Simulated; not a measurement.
# Simulated STM of 1T-SiSSe on Au(111)

Wanted: filled- and empty-state images of 1T-SiSSe on Au(111).

Main program and level: unnamed code; plane-wave DFT, PBE-D3(BJ), built-in PAW, in the first sound run; inputs show where later runs differ.

### 1. The starting structure

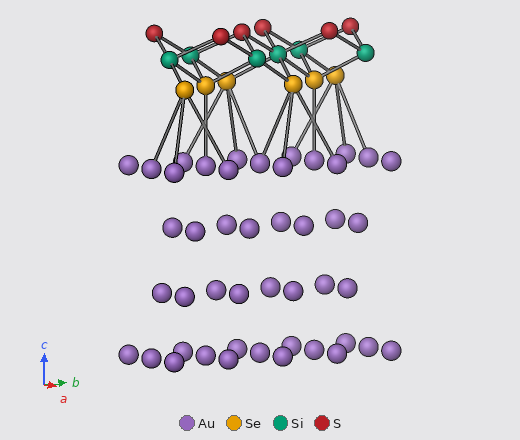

The cell as given, from the side, with the c axis up (gold purple, selenium orange, silicon teal, sulfur red). 1×2×1 cells are drawn. Bonds to atoms that aren't drawn are left out. Some periodic images of atoms are drawn too.

The cell holds 25 atoms: 16 Au, 3 Se, 3 Si and 3 S. Cell: a = 5.898 Å, b = 5.898 Å, c = 28.990 Å, α = 90.0°, β = 90.0°, γ = 120.0°. Vacuum lies along c.

### 2. Relaxing the slab

The structure is relaxed first, because levels and dipoles at a surface follow the positions of the outer atoms.

File input.yaml:

```yaml
crystal:
  lattice:
    - [5.8976329998, 0.0, 0.0]
    - [-2.9488164999, 5.1075, 0.0]
    - [0.0, 0.0, 28.9904106925]
  atoms:
    - { symbol: Au, position: [0.0, 0.0, 0.2932003996] }
    - { symbol: Au, position: [0.0, 0.5, 0.2932003996] }
    - { symbol: Au, position: [0.5, 0.0, 0.2932003996] }
    - { symbol: Au, position: [0.5, 0.5, 0.2932003996] }
    - { symbol: Au, position: [0.33333333, 0.16666667, 0.3744544778] }
    - { symbol: Au, position: [0.33333333, 0.66666667, 0.3744544778] }
    - { symbol: Au, position: [0.83333333, 0.16666667, 0.3744544778] }
    - { symbol: Au, position: [0.83333333, 0.66666667, 0.3744544778] }
    - { symbol: Au, position: [0.16666667, 0.33333333, 0.4557085561] }
    - { symbol: Au, position: [0.16666667, 0.83333333, 0.4557085561] }
    - { symbol: Au, position: [0.66666667, 0.33333333, 0.4557085561] }
    - { symbol: Au, position: [0.66666667, 0.83333333, 0.4557085561] }
    - { symbol: Au, position: [0.0, 0.0, 0.5369626343] }
    - { symbol: Au, position: [0.0, 0.5, 0.5369626343] }
    - { symbol: Au, position: [0.5, 0.0, 0.5369626343] }
    - { symbol: Au, position: [0.5, 0.5, 0.5369626343] }
    - { symbol: Se, position: [0.5, 0.5, 0.6404451283] }
    - { symbol: Se, position: [0.83333333, 0.16666667, 0.6404451283] }
    - { symbol: Se, position: [0.16666667, 0.83333334, 0.6404451283] }
    - { symbol: Si, position: [0.5, 0.16666667, 0.6759470816] }
    - { symbol: Si, position: [0.83333333, 0.83333334, 0.6759470816] }
    - { symbol: Si, position: [0.16666667, 0.5, 0.6759470816] }
    - { symbol: S, position: [0.5, 0.83333334, 0.7067996004] }
    - { symbol: S, position: [0.83333333, 0.5, 0.7067996004] }
    - { symbol: S, position: [0.16666667, 0.16666667, 0.7067996004] }
kpoints:
  mp_grid: { grid: [6, 6, 1] }
hamiltonian:
  xc: pbe
  dispersion: d3bj
scf:
  occupations: { method: fermi_dirac, width: 0.1 }
  convergence: { dr2_threshold: 1.0e-08 }
efield:
  axis: 3
  dipole_correction: true
  ramp_position: 0.97
  ramp_width: 0.06
relax:
  f_tol: 0.015
  max_steps: 90
  constraints: [{ sites: [0, 1, 2, 3, 4, 5, 6, 7] }]
output:
  write_potential: true
  write_density: true
  volumetric_format: npy
```

The run is started by

```bash
dft run input.yaml --threads 4 --pin off --max-ram 12288MiB --backend cpu --events-out ev --progress --plain --runs-dir out
```

Numbers of over 12 decimals in the logs are rounded to 6 here.

Output:

```text
Engine: dft, aarch64-unknown-linux-gnu
Pseudopotentials: kind: paw
Pseudopotential: Au, paw, valence charge 19, recommended cutoff 420 eV (normal), Au.paw
Pseudopotential: Se, paw, valence charge 16, recommended cutoff 420 eV (normal), Se.paw
Pseudopotential: Si, paw, valence charge 4, recommended cutoff 420 eV (normal), Si.paw
Pseudopotential: S, paw, valence charge 6, recommended cutoff 420 eV (normal), S.paw
Functional definition: PBE
  parameter kappa = 0.804
  parameter beta = 0.066725
  exchange = pbe_x(kappa = kappa, mu = beta*pi^2/3)
  correlation = pbe_c(beta = beta)
Crystal: 25 atoms, lattice volume = 873.254 Å³
Basis set: ecut = 420 eV, 16945 PW (Γ), exchange–correlation on 80×80×400 points (8 copies of the dense FFT grid, shifted against one another)
Bands: 230, of which v1, the nominal top of the filled ones, is band 191 counted from 1 (190 counted from 0)
Symmetry: 3 space group operations
Space group: P3 (ITA 143), of the structure as read, at distance tolerance 9.6e-5 Å
k-points: 8 of 36 (time reversal used)
Non-local potential: Au, projectors of the file, l = 0: 3, l = 1: 2, l = 2: 2, l = 3: 1
Non-local potential: Se, projectors of the file, l = 0: 2, l = 1: 2, l = 2: 3, l = 3: 1
Non-local potential: Si, projectors of the file, l = 0: 2, l = 1: 2, l = 2: 2
Non-local potential: S, projectors of the file, l = 0: 2, l = 1: 2, l = 2: 2
PAW form: soft (Blöchl's): semilocal exchange-correlation on the pseudo side does not see the compensation charge
PAW one-centre angular grid: Au, 590 points (default); XC on 64 Gauss nodes
PAW one-centre angular grid: Se, 590 points (default); XC on 64 Gauss nodes
PAW one-centre angular grid: Si, 110 points (default); XC on 64 Gauss nodes
PAW one-centre angular grid: S, 110 points (default); XC on 64 Gauss nodes
Initial density: superposition of atomic densities (neutral atoms: chi_scale 0, normalization atom), corrected by the library's trained network
Initial wavefunctions: pseudopotential atomic-orbital guess
Functional: x = pbe(κ = 0.804, μ = 0.219515), c = pbe(β = 0.066725)
SCF iter   1: F=—  HF=-231415.470025 eV  |F-HF|=—  |Δ(HF+E_count)|=         —  Δρ=3.27e-3  dr2=1.97e0  ethr=1.77e-3  p=0.092 e·Å  D=1.91e-2 V/Å  ΔV_dip=-0.55 eV  dr2_dipole=6.06e-1  V_vac-E_F(+/−)=4.07/4.63 eV  ⟨swp⟩=7.8  Hψ=8707  notcnv=0  defer=133
efield: sawtooth ramp at fractional position 0.9700 (set: `efield.ramp_position`, or a place that a band, a saddle search or an elastic batch's reference lends), width 0.0600; the density the first Hamiltonian is built on has a dipole p = 0.092 e·Å; the dipole correction subtracts the counter field D = 1.91e-2 V/Å, which shifts the + side's vacuum level by -0.55 eV against the − side's; the planar-averaged density in the ramp window peaks in size at 2.8e-5 e/Å³
preconditioner: auto → LDOS  [metal: Δε(μ)=0.077 eV  Ē_g=8.822 eV  σ=0.100 eV  W_gap=0.19  n_scr=188 (ndim 8)  ℏωp=18.8 eV  f_vac=0.478  D(μ)=6.96/eV (n_scr^D=10)  β→1.0]
SCF iter   2: F=—  HF=-231415.416404 eV  |F-HF|=—  |Δ(HF+E_count)|=   5.36e-2  Δρ=2.18e-3  dr2=2.15e-1  ethr=5.16e-4  p=0.066 e·Å  D=1.36e-2 V/Å  ΔV_dip=-0.40 eV  dr2_dipole=1.99e-5  V_vac-E_F(+/−)=4.75/5.14 eV  ⟨swp⟩=2.9  Hψ=2454  notcnv=0  defer=170
SCF iter   3: F=—  HF=-231415.387878 eV  |F-HF|=—  |Δ(HF+E_count)|=   2.85e-2  Δρ=8.71e-4  dr2=2.48e-2  ethr=5.63e-5  p=0.106 e·Å  D=2.20e-2 V/Å  ΔV_dip=-0.64 eV  dr2_dipole=3.77e-5  V_vac-E_F(+/−)=4.40/5.04 eV  ⟨swp⟩=2.5  Hψ=2666  notcnv=0  defer=170
SCF iter   4: F=—  HF=-231415.383103 eV  |F-HF|=—  |Δ(HF+E_count)|=   4.77e-3  Δρ=1.60e-4  dr2=5.27e-4  ethr=6.49e-6  p=0.097 e·Å  D=2.02e-2 V/Å  ΔV_dip=-0.58 eV  dr2_dipole=7.87e-5  V_vac-E_F(+/−)=4.49/5.08 eV  ⟨swp⟩=3.0  Hψ=2743  notcnv=0  defer=170
SCF iter   5: F=—  HF=-231415.383048 eV  |F-HF|=—  |Δ(HF+E_count)|=   5.55e-5  Δρ=4.41e-5  dr2=3.81e-5  ethr=1.38e-7  p=0.099 e·Å  D=2.06e-2 V/Å  ΔV_dip=-0.60 eV  dr2_dipole=2.75e-6  V_vac-E_F(+/−)=4.49/5.08 eV  ⟨swp⟩=3.0  Hψ=3261  notcnv=0  defer=170
SCF iter   6: F=—  HF=-231415.382987 eV  |F-HF|=—  |Δ(HF+E_count)|=   6.11e-5  Δρ=1.87e-5  dr2=5.13e-6  ethr=9.96e-9  p=0.100 e·Å  D=2.07e-2 V/Å  ΔV_dip=-0.60 eV  dr2_dipole=7.79e-8  V_vac-E_F(+/−)=4.49/5.09 eV  ⟨swp⟩=2.0  Hψ=2574  notcnv=0  defer=170
SCF iter   7: F=—  HF=-231415.382838 eV  |F-HF|=—  |Δ(HF+E_count)|=   1.49e-4  Δρ=5.39e-6  dr2=6.57e-7  ethr=1.34e-9  p=0.100 e·Å  D=2.07e-2 V/Å  ΔV_dip=-0.60 eV  dr2_dipole=3.27e-8  V_vac-E_F(+/−)=4.49/5.09 eV  ⟨swp⟩=2.0  Hψ=2708  notcnv=0  defer=166
SCF iter   8: F=—  HF=-231415.382838 eV  |F-HF|=—  |Δ(HF+E_count)|=   1.97e-7  Δρ=1.63e-6  dr2=4.99e-8  ethr=1.72e-10  p=0.100 e·Å  D=2.08e-2 V/Å  ΔV_dip=-0.60 eV  dr2_dipole=1.08e-8  V_vac-E_F(+/−)=4.49/5.09 eV  ⟨swp⟩=2.0  Hψ=2591  notcnv=0  defer=166
SCF iter   9: F=-231415.382838 eV  HF=-231415.382838 eV  |F-HF|=8.50e-9  |Δ(HF+E_count)|=   6.32e-8  Δρ=5.20e-7  dr2=6.54e-9  ethr=2.62e-12  p=0.100 e·Å  D=2.08e-2 V/Å  ΔV_dip=-0.60 eV  dr2_dipole=2.98e-10  V_vac-E_F(+/−)=4.49/5.09 eV  ⟨swp⟩=10.0  Hψ=11993  notcnv=0
SCF 1 converged in 9 iterations: F = -231415.382838 eV  dr2 = 6.54e-9
  greatest PAW one-centre occupation: 1.000 electrons in one spin orbital (limit 2), on the Au atom at site 15 (counted from 0), in its partial waves of l = 0
relax step   1: F+E_penalty+E_count = -231415.38283807 eV  Δ(F+E_penalty+E_count) = +0.000e0 eV  max|allowed force component| = 6.627e0 eV/Å  Δτ_max = 0.0000 Å  (9 SCF iters, accepted)
Initial density: handed on by an earlier stage of this run
Initial wavefunctions: those handed on with the density
iter 1 solved again at ethr=1.40e-4 eV; its pass at ethr=3.10e-3 eV (dr2=5.35e-1 eV) is discarded
SCF iter   1: F=—  HF=-231420.554319 eV  |F-HF|=—  |Δ(HF+E_count)|=         —  Δρ=6.01e-3  dr2=5.37e-1  ethr=1.40e-4  p=0.100 e·Å  D=2.08e-2 V/Å  ΔV_dip=-0.60 eV  dr2_dipole=1.28e-1  V_vac-E_F(+/−)=4.53/5.13 eV  ⟨swp⟩=1.0  Hψ=7677  notcnv=0  defer=167
efield: sawtooth ramp at fractional position 0.9700 (set: `efield.ramp_position`, or a place that a band, a saddle search or an elastic batch's reference lends), width 0.0600; the density the first Hamiltonian is built on has a dipole p = 0.100 e·Å; the dipole correction subtracts the counter field D = 2.08e-2 V/Å, which shifts the + side's vacuum level by -0.60 eV against the − side's; the planar-averaged density in the ramp window peaks in size at 2.9e-6 e/Å³
preconditioner: auto → LDOS  [metal: Δε(μ)=0.154 eV  Ē_g=8.828 eV  σ=0.100 eV  W_gap=0.36  n_scr=188 (ndim 8)  ℏωp=18.8 eV  f_vac=0.474  D(μ)=6.66/eV (n_scr^D=10)  β→1.0]
[...]
SCF iter   3: F=—  HF=-231422.701797 eV  |F-HF|=—  |Δ(HF+E_count)|=   3.12e-4  Δρ=1.84e-4  dr2=7.60e-4  ethr=7.37e-7  p=0.024 e·Å  D=4.94e-3 V/Å  ΔV_dip=-0.14 eV  dr2_dipole=7.47e-5  V_vac-E_F(+/−)=5.00/5.14 eV  ⟨swp⟩=2.1  Hψ=3080  notcnv=0  defer=177
SCF iter   4: F=—  HF=-231422.701623 eV  |F-HF|=—  |Δ(HF+E_count)|=   1.75e-4  Δρ=4.87e-5  dr2=4.08e-5  ethr=1.99e-7  p=0.022 e·Å  D=4.66e-3 V/Å  ΔV_dip=-0.14 eV  dr2_dipole=9.68e-7  V_vac-E_F(+/−)=5.00/5.14 eV  ⟨swp⟩=2.0  Hψ=2561  notcnv=0  defer=177
SCF iter   5: F=—  HF=-231422.701656 eV  |F-HF|=—  |Δ(HF+E_count)|=   3.30e-5  Δρ=1.82e-5  dr2=7.88e-6  ethr=1.07e-8  p=0.022 e·Å  D=4.58e-3 V/Å  ΔV_dip=-0.13 eV  dr2_dipole=4.84e-9  V_vac-E_F(+/−)=5.01/5.14 eV  ⟨swp⟩=2.4  Hψ=2821  notcnv=0  defer=177
SCF iter   6: F=—  HF=-231422.701455 eV  |F-HF|=—  |Δ(HF+E_count)|=   2.01e-4  Δρ=3.72e-6  dr2=3.03e-7  ethr=2.06e-9  p=0.022 e·Å  D=4.57e-3 V/Å  ΔV_dip=-0.13 eV  dr2_dipole=4.97e-10  V_vac-E_F(+/−)=5.01/5.14 eV  ⟨swp⟩=2.0  Hψ=2863  notcnv=0  defer=177
SCF iter   7: F=—  HF=-231422.701455 eV  |F-HF|=—  |Δ(HF+E_count)|=   8.00e-9  Δρ=1.16e-6  dr2=1.57e-8  ethr=7.93e-11  p=0.022 e·Å  D=4.56e-3 V/Å  ΔV_dip=-0.13 eV  dr2_dipole=4.31e-10  V_vac-E_F(+/−)=5.01/5.14 eV  ⟨swp⟩=2.9  Hψ=2905  notcnv=0  defer=177
SCF iter   8: F=-231422.701455 eV  HF=-231422.701455 eV  |F-HF|=1.08e-9  |Δ(HF+E_count)|=   2.92e-8  Δρ=3.33e-7  dr2=2.91e-9  ethr=2.62e-12  p=0.022 e·Å  D=4.56e-3 V/Å  ΔV_dip=-0.13 eV  dr2_dipole=3.08e-11  V_vac-E_F(+/−)=5.01/5.14 eV  ⟨swp⟩=9.5  Hψ=12171  notcnv=0
SCF 6 converged in 8 iterations: F = -231422.701455 eV  dr2 = 2.91e-9
relax step   6: F+E_penalty+E_count = -231422.70145476 eV  Δ(F+E_penalty+E_count) = -4.117e-3 eV  max|allowed force component| = 1.002e-2 eV/Å  Δτ_max = 0.0439 Å  (8 SCF iters, accepted)
NSCF: frozen V_eff on 8 k-points
the band table was solved once a step of the walk had ended and its energy, with any forces and stress, was formed, with the checks that follow a solve (8056 applications of the Hamiltonian). They found nothing against the state; the energy, forces and stress were not computed again (output.eigenvalues in the input reference)
WARN: The output density's exchange-correlation potential varies sharply where the density is thin. Do not read a vacuum level from v_tot or v_xc, or from such a field of the output density. On a cell that repeats whose density bears no net charge and no dipole along the vacuum's axis use v_es (v_loc + v_h of the components); under efield.dipole_correction with no amplitude use v_es + v_field, which holds any externa [...]
SCF converged after 8 iterations
Free energy (F): -231422.701455 eV
Harris-Foulkes:  -231422.701455 eV  (|F-HF|=1.08e-9)
Internal energy: -231422.489672 eV  (E = F + TS)
E sigma→0 (E₀):  -231422.595563 eV
Entropy (-TS):   -0.211783 eV (-8.471 meV/atom)
Fermi energy:    5.648349 eV
Dipole field:    D = 0.004563 V/Å  (p = 0.022019 e·Å, saw-weighted, corrected)
Work function:   Φ+ = 5.0062 eV   Φ− = 5.1385 eV
Levels:          The Fermi level and band energies are counted from a zero that moves with the ramp; work functions are not
--- Per-component energies (eV) ---
  E_band       = -9095.075158
  E_kinetic    = 10479.248944
  E_local      = -703800.838822  (includes V_loc(G=0)·N_el)
  E_nonlocal   = -437.241743
  E_hartree    = 347456.976184
  E_xc         = -4414.854258
  E_vxc        = -5096.912275  (∫ρ·V_xc dr)
  E_paw        = -164382.649222  (= ΣΔE_a)
  E_vpaw       = -5155.142886  (= ΣTr[D̂ρ^β])
  E_aug_tail   = 0.020923  (compensation charges beyond the density's cutoff)
  E_efield     = 0.000050  (sawtooth field / dipole correction)
  E_vefield    = 1.852840  (∫n·V_field dr)
  E_ewald      = 283688.556914
  E_disp       = -11.708642  (pairwise vdW)
  E_smearing   = -0.211783  (= −TS)
  E_closure    = 0.000000  (closes the sum)
  Σ components = -231422.701455   (vs F -231422.701455, Δ=0.00e0)
--- Forces (eV/Å), atoms counted from 1 ---
  atom   1  Au     0.00058369    -0.00044637    -0.03225052
  atom   2  Au     0.00009472     0.00072868    -0.03225052
  atom   3  Au    -0.00067842    -0.00028231    -0.03225052
  atom   4  Au    -0.00000000     0.00000000    -0.00972216
  atom   5  Au    -0.00043988     0.01049936    -0.00446791
  atom   6  Au     0.00931265    -0.00486874    -0.00446791
  atom   7  Au    -0.00000000     0.00000000     0.09443370
  atom   8  Au    -0.00887278    -0.00563063    -0.00446791
  atom   9  Au    -0.00057545    -0.00003973     0.00303372
  atom  10  Au    -0.00000000    -0.00000000     0.00317212
  atom  11  Au     0.00032213    -0.00047849     0.00303372
  atom  12  Au     0.00025332     0.00051821     0.00303372
  atom  13  Au    -0.00070163    -0.00044815     0.00336837
  atom  14  Au     0.00073892    -0.00038355     0.00336837
  atom  15  Au    -0.00003729     0.00083170     0.00336837
  atom  16  Au    -0.00000000    -0.00000000     0.00124890
  atom  17  Se     0.00000000     0.00000000    -0.01001579
  atom  18  Se     0.00000000     0.00000000     0.00068719
  atom  19  Se     0.00000000    -0.00000000     0.00121805
  atom  20  Si     0.00449213    -0.00360968    -0.00023789
  atom  21  Si     0.00088001     0.00569514    -0.00023789
  atom  22  Si    -0.00537214    -0.00208546    -0.00023789
  atom  23  S     -0.00139960    -0.00065985     0.00353467
  atom  24  S      0.00012835     0.00154202     0.00353467
  atom  25  S      0.00127125    -0.00088216     0.00353467
  max |Σ_I F_I| component: 3.67e-5 eV/Å
--- Band table (eV; the first three rows and the last of 8) ---
  k-point 0: bands = [... 187 lower, 5.5168, 5.5168, 5.7365, 6.3211, 6.3211, 6.5498, 6.5918, 6.6552, ... 35 higher]
  k-point 1: bands = [... 187 lower, 4.8361, 5.4599, 5.5382, 5.5760, 5.9816, 6.1214, 6.3238, 6.6738, ... 35 higher]
  k-point 2: bands = [... 187 lower, 4.4542, 5.3830, 5.4080, 5.4848, 5.7526, 6.1315, 6.2228, 6.3124, ... 35 higher]
  k-point 7: bands = [... 187 lower, 4.1565, 4.1778, 5.1318, 5.1499, 5.2445, 5.9614, 6.0231, 6.0387, ... 35 higher]
--- Relaxed structure (6 steps of the walk, 6 accepted, 0 SCFs on fresh bases) ---
  F+E_penalty+E_count = -231422.70145476 eV   max|allowed force component| = 1.002e-2 eV/Å
  atoms:
    - { symbol: Au, position: [0, -2.294460942098348e-17, 0.2932003996] }
    - { symbol: Au, position: [0.0, 0.500000, 0.2932003996] }
    - { symbol: Au, position: [0.5, -2.294460942098348e-17, 0.2932003996] }
    - { symbol: Au, position: [0.5, 0.500000, 0.2932003996] }
    - { symbol: Au, position: [0.333333, 0.166667, 0.374454] }
    - { symbol: Au, position: [0.333333, 0.666667, 0.374454] }
    - { symbol: Au, position: [0.833333, 0.166667, 0.374454] }
    - { symbol: Au, position: [0.833333, 0.666667, 0.374454] }
    - { symbol: Au, position: [0.168308, 0.333993, 0.454070] }
    - { symbol: Au, position: [0.166667, 0.833333, 0.453534] }
    - { symbol: Au, position: [0.666007, 0.334315, 0.454070] }
    - { symbol: Au, position: [0.665685, 0.831692, 0.454070] }
    - { symbol: Au, position: [-0.000831828, -0.00101907, 0.533875] }
    - { symbol: Au, position: [0.00101907, 0.500187, 0.533875] }
    - { symbol: Au, position: [0.499813, 0.000831828, 0.533875] }
    - { symbol: Au, position: [0.5, 0.500000, 0.535344] }
    - { symbol: Se, position: [0.5, 0.500000, 0.626918] }
    - { symbol: Se, position: [0.833333, 0.166667, 0.625766] }
    - { symbol: Se, position: [0.166667, 0.833333, 0.625720] }
    - { symbol: Si, position: [0.500045, 0.164704, 0.676782] }
    - { symbol: Si, position: [0.835296, 0.835341, 0.676782] }
    - { symbol: Si, position: [0.164659, 0.499955, 0.676782] }
    - { symbol: S, position: [0.499897, 0.832560, 0.720771] }
    - { symbol: S, position: [0.832663, 0.500103, 0.720771] }
    - { symbol: S, position: [0.167440, 0.167337, 0.720771] }
```

Wall time 6.3 min (4 threads of Arm Neoverse V1, shared host); peak memory 4.2 GiB; 23 min of CPU time.

Relaxation path:

| step | energy less that of the first step (eV) | largest force component (eV/Å) |
| --- | --- | --- |
| 1 | 0.0000 | 6.6265 |
| 2 | -5.0533 | 3.5024 |
| 3 | -7.2168 | 0.6033 |
| 4 | -7.2771 | 0.3319 |
| 5 | -7.3145 | 0.0803 |
| 6 | -7.3186 | 0.0100 |

Forces are held to the 3 operations that the run works with; a distortion that breaks them can't arise in this run.

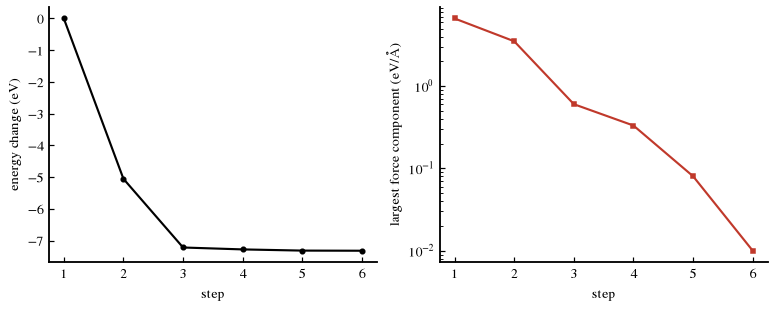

Energy and largest force along the relaxation.

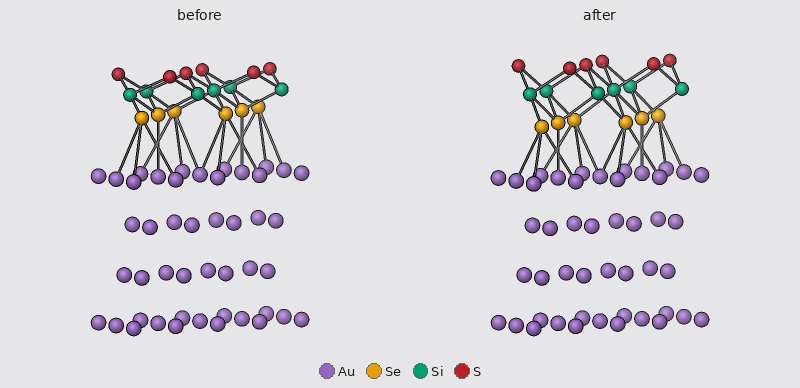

The structure before and after the relaxation, drawn at the same scale. Bonds to atoms that aren't drawn are left out.

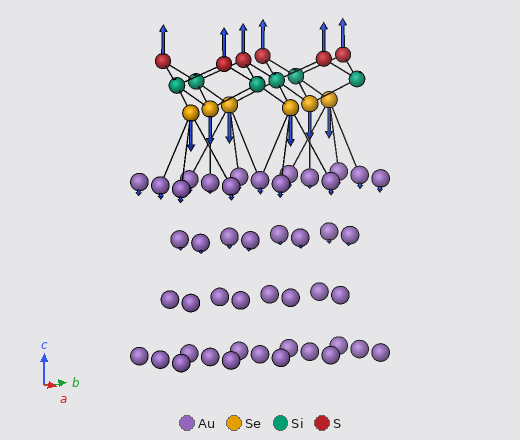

Displacements in the relaxation, exaggerated; the longest in the cell stands for 0.43 Å. Bonds to atoms that aren't drawn are left out. 1×2×1 cells are drawn. Some periodic images of atoms are drawn too.

The atoms that moved most (Å):

```csv
atom,dx,dy,dz,length
Se19,0.000,0.000,-0.427,0.427
Se18,0.000,0.000,-0.426,0.426
S23,0.002,-0.004,0.405,0.405
S25,0.003,0.003,0.405,0.405
S24,-0.004,0.001,0.405,0.405
Se17,0.000,0.000,-0.392,0.392
Au15,-0.004,0.004,-0.090,0.090
Au14,0.005,0.001,-0.090,0.090
```

Numbers from this step:

```
energy at zero smearing        : -231422.5956 eV
work function, upper face      : 5.006 eV
work function, lower face      : 5.139 eV
dipole along the normal        : 0.02202 e·Å
step between the vacuum levels : -0.1323 eV
```

The relaxation took 6 steps and lowered the energy by 7.3 eV; the largest force on the free atoms ends at 0.010 eV/Å.

The work function of the upper face is 5.01 eV.

(Continued in part 2 of 3.)

[Logs are printed without paths, hosts, clocks, repeated set-up lines and the standing remarks that a program may print on its own settings, such as how far it seeks lower states.]

[Hosts, paths, dates, database ids (printed as entryN), source tags and the programs' standing remarks are cut or masked in the printed files.]
